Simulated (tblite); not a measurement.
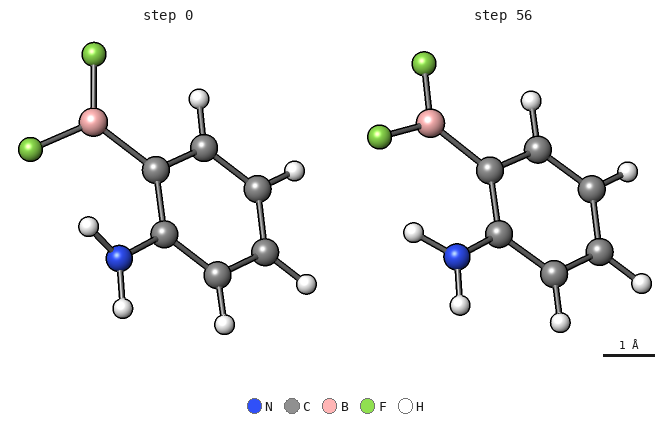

The structure of C6H6BF2N before (left) and after (right) a relaxation, at one scale.

The picture is a ball-and-stick view, seen at a tilt.

Theory: GFN2-xTB geometry optimisation, gas phase (tblite 0.8.0). 

**Describe what moved and what it gained.**

An F atom moves most after the best rigid fit: 0.51 Å. By element the largest moves are F 0.51 Å, H 0.46 Å, N 0.07 Å, C 0.05 Å, B 0.05 Å. Some distances before and after: B–F 1.449 → 1.333 Å, C–N 1.448 → 1.360 Å, B–C 1.591 → 1.538 Å, H–N 1.048 → 1.005 Å. Among the angles between lasting bonds that change: F–B–F 118.4° → 112.5°, C–B–F 120.8° → 125.1°, C–B–F 119.3° → 122.4°. After 56 geometry steps the energy has fallen by 0.884 eV. Cost: 0.62 s on 1 thread of Arm Neoverse N1, with other jobs on the host.
